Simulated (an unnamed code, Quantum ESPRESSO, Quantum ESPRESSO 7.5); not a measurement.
**puckered GeS, 1 layer: response to a perpendicular field**

Wanted: polarisability and gap of puckered GeS, 1 layer against a perpendicular field.

Method: plane-wave DFT, LDA, GBRV ultrasoft pseudopotentials (geometry and cross-check by the unnamed code with PAW datasets; geometry under PBE), in Quantum ESPRESSO 7.5.

## 1. The structure

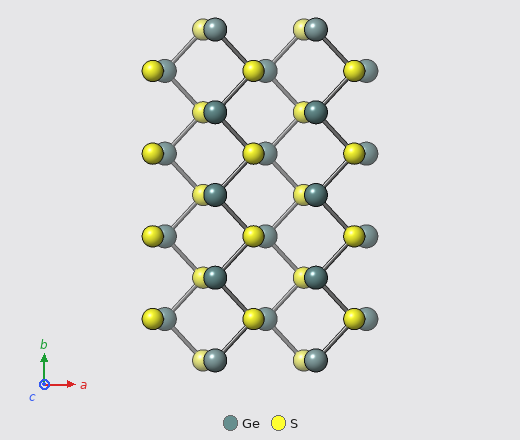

The starting structure, seen from above (germanium teal, sulfur yellow). 2×3×1 cells are drawn. Some periodic images of atoms are drawn too.

The cell holds 4 atoms: 2 Ge and 2 S. Its edges and angles: a = 4.470 Å, b = 3.670 Å, c = 19.440 Å, α = 90.0°, β = 90.0°, γ = 90.0°. It derives from GeS. Vacuum lies along c.

## 2. Relaxation with the unnamed code

A relaxation in the unnamed code fixes the structure of this slab for the runs on it.

input.yaml

```yaml
crystal:
  lattice:
    - [4.47, 0.0, 0.0]
    - [0.0, 3.67, 0.0]
    - [0.0, 0.0, 19.44]
  atoms:
    - { symbol: Ge, position: [0.06, 0.0, 0.4372427984] }
    - { symbol: S, position: [0.44, 0.5, 0.4423868313] }
    - { symbol: S, position: [0.94, 0.0, 0.5576131687] }
    - { symbol: Ge, position: [0.56, 0.5, 0.5627572016] }
kpoints:
  mp_grid: { grid: [8, 8, 1] }
hamiltonian:
  xc: pbe
scf:
  occupations: { method: fermi_dirac, width: 0.05 }
  convergence: { dr2_threshold: 1.0e-08 }
efield:
  axis: 3
  dipole_correction: true
  ramp_position: 0.97
  ramp_width: 0.04
relax:
  f_tol: 0.01
  cell: { fix: [c, alpha, beta] }
output:
  write_potential: true
  write_density: true
  volumetric_format: npy
```

Run with:

```
$ dft run input.yaml --threads 4 --pin off --max-ram 8192MiB --backend cpu --events-out ev --progress --plain --runs-dir out
```

Numbers of over 12 decimals in the logs are rounded to 6 here.

Log:

```text
Warning: relax.cell: scf.convergence.dr2_threshold = 1e-8 eV is looser than the 4e-10 eV advised for a relaxation that steers and ends on the stress (1e-10 eV for each atom of the cell: 4). What an SCF threshold leaves in a stress goes as its square root, and in the free energy as the threshold itself, and one threshold admits the most on a small cell: [figures from the program's tests cut] Set scf.convergence.dr2_threshold to 4e-10 eV or tighter. The threshold is an SCF's pass mark: one that does not reach it within its budget of iterations ends unconverged, or closes short of it on a stop that the run arms, and scf.convergence.dr2_threshold's page says what that costs each kind of run
Engine: dft, aarch64-unknown-linux-gnu
Pseudopotentials: kind: paw
Pseudopotential: Ge, paw, valence charge 14, recommended cutoff 420 eV (normal), Ge.paw
Pseudopotential: S, paw, valence charge 6, recommended cutoff 420 eV (normal), S.paw
Functional definition: PBE
  parameter kappa = 0.804
  parameter beta = 0.066725
  exchange = pbe_x(kappa = kappa, mu = beta*pi^2/3)
  correlation = pbe_c(beta = beta)
Crystal: 4 atoms, lattice volume = 318.911 Å³
Basis set: ecut = 420 eV, 6271 PW (Γ), exchange–correlation on 60×50×270 points (8 copies of the dense FFT grid, shifted against one another)
Bands: 24, of which v1, the nominal top of the filled ones, is band 20 counted from 1 (19 counted from 0)
Symmetry: 2 space group operations
k-points: 25 of 64 (time reversal used)
Non-local potential: Ge, projectors of the file, l = 0: 2, l = 1: 2, l = 2: 3, l = 3: 1
Non-local potential: S, projectors of the file, l = 0: 2, l = 1: 2, l = 2: 2
PAW form: soft (Blöchl's): semilocal exchange-correlation on the pseudo side does not see the compensation charge
PAW one-centre angular grid: Ge, 590 points (default); XC on 64 Gauss nodes
PAW one-centre angular grid: S, 110 points (default); XC on 64 Gauss nodes
Initial density: superposition of atomic densities (neutral atoms: chi_scale 0, normalization atom), corrected by the library's trained network
Initial wavefunctions: pseudopotential atomic-orbital guess
Functional: x = pbe(κ = 0.804, μ = 0.219515), c = pbe(β = 0.066725)
SCF iter   1: F=—  HF=-10395.019679 eV  |F-HF|=—  |Δ(HF+E_count)|=         —  Δρ=1.28e-3  dr2=8.48e-3  ethr=1.77e-3  p=-0.000 e·Å  D=-3.36e-5 V/Å  ΔV_dip=0.00 eV  dr2_dipole=2.81e-8  V_vac-E_F(+/−)=4.41/4.41 eV  ⟨swp⟩=6.8  Hψ=2909  notcnv=0
efield: sawtooth ramp at fractional position 0.9700 (set: `efield.ramp_position`, or a place that a band, a saddle search or an elastic batch's reference lends), width 0.0400; the density the first Hamiltonian is built on has a dipole p = -0.000 e·Å; the dipole correction subtracts the counter field D = -3.36e-5 V/Å, which shifts the + side's vacuum level by +0.00 eV against the − side's; the planar-averaged density in the ramp window peaks in size at 1.4e-5 e/Å³
preconditioner: auto → Resta (q_TF=auto, 1.930 Å⁻¹)  ε∞=2.2  [insulator: Δε(μ)=1.526 eV  Ē_g=8.571 eV  σ=0.050 eV  W_gap=1.00  n_scr=38 (ndim 8)  ℏωp=9.3 eV  f_vac=0.675  D(μ)=0.00/eV (n_scr^D=0)  ε∞_Penn≈2.2  vacuum switching on, ρ_ref=5.3e-3 e/Å³]
SCF iter   2: F=—  HF=-10395.018736 eV  |F-HF|=—  |Δ(HF+E_count)|=   9.43e-4  Δρ=5.58e-4  dr2=1.55e-3  ethr=2.12e-5  p=0.000 e·Å  D=1.31e-5 V/Å  ΔV_dip=-0.00 eV  dr2_dipole=5.50e-8  V_vac-E_F(+/−)=4.36/4.36 eV  ⟨swp⟩=2.9  Hψ=1306  notcnv=0
SCF iter   3: F=—  HF=-10395.019108 eV  |F-HF|=—  |Δ(HF+E_count)|=   3.71e-4  Δρ=1.92e-4  dr2=2.03e-4  ethr=3.87e-6  p=-0.000 e·Å  D=-9.83e-5 V/Å  ΔV_dip=0.00 eV  dr2_dipole=4.31e-7  V_vac-E_F(+/−)=4.30/4.30 eV  ⟨swp⟩=3.0  Hψ=1100  notcnv=0
SCF iter   4: F=—  HF=-10395.019116 eV  |F-HF|=—  |Δ(HF+E_count)|=   8.87e-6  Δρ=6.39e-5  dr2=2.89e-5  ethr=5.08e-7  p=0.000 e·Å  D=9.97e-5 V/Å  ΔV_dip=-0.00 eV  dr2_dipole=8.93e-7  V_vac-E_F(+/−)=4.28/4.28 eV  ⟨swp⟩=2.0  Hψ=1100  notcnv=0
SCF iter   5: F=—  HF=-10395.019148 eV  |F-HF|=—  |Δ(HF+E_count)|=   3.20e-5  Δρ=2.90e-5  dr2=1.09e-5  ethr=7.22e-8  p=-0.000 e·Å  D=-2.08e-4 V/Å  ΔV_dip=0.00 eV  dr2_dipole=2.50e-6  V_vac-E_F(+/−)=4.28/4.27 eV  ⟨swp⟩=3.0  Hψ=1088  notcnv=0
SCF iter   6: F=—  HF=-10395.019148 eV  |F-HF|=—  |Δ(HF+E_count)|=   6.63e-7  Δρ=1.82e-5  dr2=3.71e-6  ethr=2.72e-8  p=0.000 e·Å  D=9.95e-5 V/Å  ΔV_dip=-0.00 eV  dr2_dipole=8.52e-7  V_vac-E_F(+/−)=4.27/4.27 eV  ⟨swp⟩=2.0  Hψ=732  notcnv=0
SCF iter   7: F=—  HF=-10395.019101 eV  |F-HF|=—  |Δ(HF+E_count)|=   4.65e-5  Δρ=7.59e-6  dr2=3.71e-7  ethr=9.29e-9  p=0.000 e·Å  D=1.50e-5 V/Å  ΔV_dip=-0.00 eV  dr2_dipole=5.55e-8  V_vac-E_F(+/−)=4.27/4.27 eV  ⟨swp⟩=2.0  Hψ=681  notcnv=0
SCF iter   8: F=—  HF=-10395.019101 eV  |F-HF|=—  |Δ(HF+E_count)|=   1.71e-7  Δρ=1.93e-6  dr2=2.06e-8  ethr=9.26e-10  p=-0.000 e·Å  D=-7.65e-6 V/Å  ΔV_dip=0.00 eV  dr2_dipole=2.99e-9  V_vac-E_F(+/−)=4.27/4.27 eV  ⟨swp⟩=2.0  Hψ=753  notcnv=0
SCF iter   9: F=-10395.019101 eV  HF=-10395.019101 eV  |F-HF|=4.78e-10  |Δ(HF+E_count)|=   3.76e-8  Δρ=3.86e-7  dr2=4.37e-10  ethr=2.50e-11  p=-0.000 e·Å  D=-1.36e-5 V/Å  ΔV_dip=0.00 eV  dr2_dipole=4.06e-11  V_vac-E_F(+/−)=4.27/4.27 eV  ⟨swp⟩=8.0  Hψ=3679  notcnv=0
SCF 1 converged in 9 iterations: F = -10395.019101 eV  dr2 = 4.37e-10
  greatest PAW one-centre occupation: 0.998 electrons in one spin orbital (limit 2), on the Ge atom at site 0 (counted from 0), in its partial waves of l = 2
relax step   1: F+E_penalty+E_count = -10395.01910146 eV  Δ(F+E_penalty+E_count) = +0.000e0 eV  max|allowed force component| = 1.572e-1 eV/Å  Δτ_max = 0.0000 Å  P = -0.103 GPa  Ω = 318.911 Å³  fix = [c, alpha, beta]  reactions: c +0.110 GPa; beta +0.000 GPa/rad  (9 SCF iters, accepted)
Crystal: 4 atoms, lattice volume = 318.410 Å³
Basis set: ecut = 420 eV, 6239 PW (Γ), exchange–correlation on 60×50×270 points (8 copies of the dense FFT grid, shifted against one another)
Initial density: handed on by an earlier stage of this run
Initial wavefunctions: those handed on with the density
iter 1 solved again at ethr=6.23e-6 eV; its pass at ethr=3.10e-3 eV (dr2=2.49e-3 eV) is discarded
SCF iter   1: F=—  HF=-10395.031547 eV  |F-HF|=—  |Δ(HF+E_count)|=         —  Δρ=1.07e-3  dr2=2.66e-3  ethr=6.23e-6  p=-0.000 e·Å  D=-6.22e-6 V/Å  ΔV_dip=0.00 eV  dr2_dipole=3.20e-10  V_vac-E_F(+/−)=4.26/4.26 eV  ⟨swp⟩=2.3  Hψ=3600  notcnv=0
[...]
relax step   5: F+E_penalty+E_count = -10395.03610107 eV  Δ(F+E_penalty+E_count) = -9.580e-4 eV  max|allowed force component| = 5.364e-3 eV/Å  Δτ_max = 0.0217 Å  P = -0.020 GPa  Ω = 320.487 Å³  energy of the carried Pulay correction = -4.870e-5 eV  fix = [c, alpha, beta]  reactions: c -0.001 GPa; beta -0.000 GPa/rad  (8 SCF iters, accepted)
[...]
relax step   6: F+E_penalty+E_count = -10395.03634326 eV  Δ(F+E_penalty+E_count) = -2.422e-4 eV  max|allowed force component| = 1.135e-2 eV/Å  Δτ_max = 0.0058 Å  P = -0.017 GPa  Ω = 321.069 Å³  energy of the carried Pulay correction = -6.666e-5 eV  fix = [c, alpha, beta]  reactions: c -0.015 GPa; beta +0.000 GPa/rad  (7 SCF iters, accepted)
[...]
relax step   7: F+E_penalty+E_count = -10395.03638148 eV  Δ(F+E_penalty+E_count) = -3.822e-5 eV  max|allowed force component| = 6.843e-3 eV/Å  Δτ_max = 0.0036 Å  P = +0.007 GPa  Ω = 320.996 Å³  energy of the carried Pulay correction = -6.439e-5 eV  fix = [c, alpha, beta]  reactions: c +0.008 GPa; beta -0.000 GPa/rad  (7 SCF iters, accepted)
Basis set: ecut = 420 eV, 6263 PW (Γ), exchange–correlation on 64×50×270 points (8 copies of the dense FFT grid, shifted against one another)
Initial wavefunctions: pseudopotential atomic-orbital guess (no wavefunctions were taken with the density)
iter 1 solved again at ethr=1.78e-7 eV; its pass at ethr=3.10e-3 eV (dr2=7.10e-5 eV) is discarded
SCF iter   1: F=—  HF=-10395.026320 eV  |F-HF|=—  |Δ(HF+E_count)|=         —  Δρ=2.42e-4  dr2=4.47e-6  ethr=1.78e-7  p=0.000 e·Å  D=6.54e-7 V/Å  ΔV_dip=-0.00 eV  dr2_dipole=8.18e-12  V_vac-E_F(+/−)=4.23/4.23 eV  ⟨swp⟩=3.9  Hψ=4823  notcnv=0
efield: sawtooth ramp at fractional position 0.9700 (set: `efield.ramp_position`, or a place that a band, a saddle search or an elastic batch's reference lends), width 0.0400; the density the first Hamiltonian is built on has a dipole p = 0.000 e·Å; the dipole correction subtracts the counter field D = 6.54e-7 V/Å, which shifts the + side's vacuum level by -0.00 eV against the − side's; the planar-averaged density in the ramp window peaks in size at 1.6e-6 e/Å³
preconditioner: auto → Resta (q_TF=auto, 1.928 Å⁻¹)  ε∞=2.2  [insulator: Δε(μ)=1.785 eV  Ē_g=8.597 eV  σ=0.050 eV  W_gap=1.00  n_scr=38 (ndim 8)  ℏωp=9.3 eV  f_vac=0.675  D(μ)=0.00/eV (n_scr^D=0)  ε∞_Penn≈2.2  vacuum switching on, ρ_ref=5.4e-3 e/Å³]
SCF iter   2: F=—  HF=-10395.032975 eV  |F-HF|=—  |Δ(HF+E_count)|=   6.66e-3  Δρ=1.21e-4  dr2=1.02e-6  ethr=1.12e-8  p=0.000 e·Å  D=1.07e-6 V/Å  ΔV_dip=-0.00 eV  dr2_dipole=8.52e-13  V_vac-E_F(+/−)=4.23/4.23 eV  ⟨swp⟩=3.0  Hψ=945  notcnv=0
SCF iter   3: F=—  HF=-10395.036324 eV  |F-HF|=—  |Δ(HF+E_count)|=   3.35e-3  Δρ=1.48e-5  dr2=5.08e-8  ethr=2.55e-9  p=0.000 e·Å  D=7.39e-7 V/Å  ΔV_dip=-0.00 eV  dr2_dipole=1.19e-10  V_vac-E_F(+/−)=4.23/4.23 eV  ⟨swp⟩=3.0  Hψ=959  notcnv=0
SCF iter   4: F=—  HF=-10395.036452 eV  |F-HF|=—  |Δ(HF+E_count)|=   1.28e-4  Δρ=1.69e-6  dr2=7.88e-9  ethr=2.50e-11  p=0.000 e·Å  D=5.10e-6 V/Å  ΔV_dip=-0.00 eV  dr2_dipole=5.08e-10  V_vac-E_F(+/−)=4.23/4.23 eV  ⟨swp⟩=12.4  Hψ=4652  notcnv=0
SCF iter   5: F=-10395.036455 eV  HF=-10395.036455 eV  |F-HF|=1.33e-7  |Δ(HF+E_count)|=   2.61e-6  Δρ=4.87e-7  dr2=2.79e-9  ethr=1.97e-11  p=-0.000 e·Å  D=-1.13e-6 V/Å  ΔV_dip=0.00 eV  dr2_dipole=6.11e-10  V_vac-E_F(+/−)=4.23/4.23 eV  ⟨swp⟩=6.1  Hψ=3748  notcnv=0
SCF 8 converged in 5 iterations: F = -10395.036455 eV  dr2 = 2.79e-9
relax step   8: F+E_penalty+E_count = -10395.03645520 eV  Δ(F+E_penalty+E_count) = -7.372e-5 eV  max|allowed force component| = 6.843e-3 eV/Å  Δτ_max = 0.0000 Å  P = +0.007 GPa  Ω = 320.996 Å³  fix = [c, alpha, beta]  reactions: c +0.008 GPa; beta -0.000 GPa/rad  stress off target by 9.09e-3 GPa on what of the cell is left free  SCF on the basis re-selected at this cell (its energy is not comparable with the rows above)  (5 SCF iters)
basis re-selected at this cell: Δ(F+E_penalty+E_count) = -7.372e-5 eV, ΔP = +0.000 GPa vs the last step (what re-selecting the basis moved, of the pressure what is left beyond the Pulay correction that the steps carried, after the strain that the cell walked since its last selection, with what the two solves' SCF thresholds leave and, on support functions, any second-order correction that the steps lacked; it is no measure of the basis error at this ecutwfc). The dense FFT grid was sized anew with the basis: this SCF ran on 32×25×135 points, the steps before it on 30×25×135, so part of this shift can come from that change (see relax.cell in the input reference). [rest of the remark cut]
WARN: The input density's exchange-correlation potential varies sharply where the density is thin. Do not read a vacuum level from v_tot or v_xc, or from such a field of the output density. On a cell that repeats whose density bears no net charge and no dipole along the vacuum's axis use v_es (v_loc + v_h of the components); under efield.dipole_correction with no amplitude use v_es + v_field, which holds any external [...]
SCF converged after 5 iterations
Free energy (F): -10395.036455 eV
Harris-Foulkes:  -10395.036455 eV  (|F-HF|=1.33e-7)
Internal energy: -10395.036455 eV  (E = F + TS)
E sigma→0 (E₀):  -10395.036455 eV
Fermi energy:    -1.065675 eV
Dipole field:    D = 0.000025 V/Å  (p = 0.000045 e·Å, saw-weighted, corrected)
Work function:   Φ+ = 4.2327 eV   Φ− = 4.2331 eV
Levels:          The Fermi level and band energies are counted from a zero that moves with the ramp; work functions are not
--- Per-component energies (eV) ---
  E_band       = -665.315052
  E_kinetic    = 430.414543
  E_local      = -22061.943311  (includes V_loc(G=0)·N_el)
  E_nonlocal   = 885.713208
  E_hartree    = 10499.619541
  E_xc         = -343.465470
  E_vxc        = -300.925379  (∫ρ·V_xc dr)
  E_paw        = -5230.613139  (= ΣΔE_a)
  E_vpaw       = -617.815050  (= ΣTr[D̂ρ^β])
  E_aug_tail   = 0.000646  (compensation charges beyond the density's cutoff)
  E_efield     = 0.000000  (sawtooth field / dipole correction)
  E_vefield    = -0.000195  (∫n·V_field dr)
  E_ewald      = 5425.237527
  E_smearing   = -0.000000  (= −TS)
  E_closure    = -0.000000  (closes the sum)
  Σ components = -10395.036455   (vs F -10395.036455, Δ=0.00e0)
--- Forces (eV/Å), atoms counted from 1 ---
  atom   1  Ge    -0.00673216    -0.00000000    -0.00556679
  atom   2  S      0.00665208     0.00000000    -0.00071935
  atom   3  S      0.00684179     0.00000000     0.00075939
  atom   4  Ge    -0.00676473    -0.00000000     0.00551860
  max |Σ_I F_I| component: 8.16e-6 eV/Å
--- Stress (GPa, compression-positive) ---
        0.009090      -0.000000       0.000080
       -0.000000       0.003020       0.000000
        0.000080       0.000000       0.007912
  P = ⅓ Tr σ = 0.0067 GPa (0.067 kbar)
--- Band table (eV; the first three rows and the last of 25) ---
  k-point 0: bands = [... 16 lower, -4.6470, -3.3518, -3.3473, -1.9589, -0.0692, 1.0219, 1.5755, 2.4943]
  k-point 1: bands = [... 16 lower, -4.8964, -3.7316, -3.1204, -2.0287, 0.0660, 1.3178, 1.6724, 2.2332]
  k-point 2: bands = [... 16 lower, -4.7446, -3.9759, -2.9468, -2.2801, 0.3012, 0.4574, 1.7544, 1.7745]
  k-point 24: bands = [... 16 lower, -5.4802, -5.4801, -2.9817, -2.9817, 1.5956, 1.5957, 2.5847, 2.5848]
--- Relaxed structure (7 steps of the walk, 7 accepted, 1 SCFs on fresh bases) ---
  F+E_penalty+E_count = -10395.03645520 eV   max|allowed force component| = 6.843e-3 eV/Å   (the final SCF, on the basis selected at the relaxed cell)
  cell:  # Å, volume = 320.9956 Å³
    - [4.543591, 0.0, 0]
    - [0.0, 3.634157, 0.0]
    - [0, 0.0, 19.44]
  atoms:
    - { symbol: Ge, position: [0.069608, 0.0, 0.433871] }
    - { symbol: S, position: [0.430398, 0.500000, 0.445724] }
    - { symbol: S, position: [0.930390, 0.0, 0.554276] }
    - { symbol: Ge, position: [0.569604, 0.500000, 0.566129] }
```

Run time: 37 s. Hardware: 4 threads of Arm Neoverse V1, shared host; peak memory 0.63 GiB; 2.3 min of CPU time.

The steps of the relaxation:

| step | energy less that of the first step (eV) | largest force component (eV/Å) | pressure (GPa) | volume (Å³) |
| --- | --- | --- | --- | --- |
| 1 | 0.0000 | 0.1572 | -0.10 | 318.91 |
| 2 | -0.0122 | 0.0816 | -0.06 | 318.41 |
| 3 | -0.0157 | 0.0107 | -0.01 | 317.11 |
| 4 | -0.0160 | 0.0094 | -0.03 | 318.14 |
| 5 | -0.0170 | 0.0054 | -0.02 | 320.49 |
| 6 | -0.0172 | 0.0113 | -0.02 | 321.07 |
| 7 | -0.0173 | 0.0068 | 0.01 | 321.00 |
| 8* | -0.0174 | 0.0068 | 0.01 | 321.00 |

Relaxation steps marked * repeat the geometry before them on a plane-wave basis chosen anew for their cell, so energy and pressure can jump there.

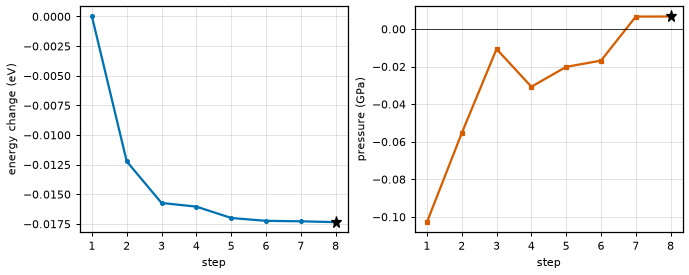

Energy and pressure along the relaxation. Stars mark steps on a basis chosen anew.

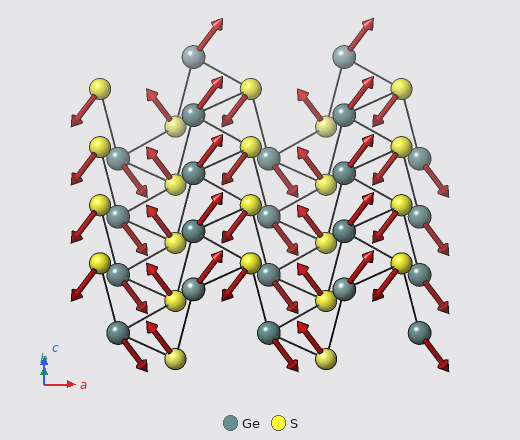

Displacements in the relaxation, exaggerated, measured against the changing cell; the longest in the cell stands for 0.08 Å. 2×3×1 cells are drawn. Some periodic images of atoms are drawn too.

| cell as run | before | after | change |
| --- | --- | --- | --- |
| a (Å) | 4.470 | 4.544 | +1.6 % |
| b (Å) | 3.670 | 3.634 | -1.0 % |

The atoms that moved most (Å, along periodic axes as changes of fractional coordinates times the final cell, across vacuum about the mean position):

| atom | dx | dy | dz | length |
| --- | --- | --- | --- | --- |
| Ge1 | 0.044 | 0.000 | -0.066 | 0.079 |
| Ge4 | 0.044 | 0.000 | 0.066 | 0.079 |
| S3 | -0.044 | 0.000 | -0.065 | 0.078 |
| S2 | -0.044 | 0.000 | 0.065 | 0.078 |

Final coordinates:

```cif
data_structure
_symmetry_space_group_name_H-M 'P 1'
_symmetry_Int_Tables_number 1
_cell_length_a 4.5436
_cell_length_b 3.6342
_cell_length_c 19.4400
_cell_angle_alpha 90.000
_cell_angle_beta 90.000
_cell_angle_gamma 90.000
_cell_volume 321.00
loop_
_atom_site_label
_atom_site_type_symbol
_atom_site_fract_x
_atom_site_fract_y
_atom_site_fract_z
_atom_site_occupancy
Ge1 Ge 0.06961 0.00000 0.43387 1
S2 S 0.43040 0.50000 0.44572 1
S3 S 0.93039 0.00000 0.55428 1
Ge4 Ge 0.56960 0.50000 0.56613 1
```

Numbers from this step:

- free energy: -10395.0365 eV
- Fermi energy: -1.066 eV
- gap by band count: 1.785 eV
- symmetry operations: 2
- dipole along the normal: 4.46e-5 e·Å
- vacuum level at the upper face over a Fermi level inside the gap: 4.233 eV
- vacuum level at the lower face over a Fermi level inside the gap: 4.233 eV

(Continued in part 2 of 6.)

[Logs are printed without paths, hosts, clocks, repeated set-up lines and the standing remarks that a program may print on its own settings, such as how far it seeks lower states.]

[Hosts, paths, dates, database ids (printed as entryN), source tags and the programs' standing remarks are cut or masked in the printed files.]

[Maps of the electrostatic potential energy from the unnamed code leave out the sawtooth potential of an applied field or a dipole correction, so their vacuum need not be flat; planar profiles and work functions include it.]
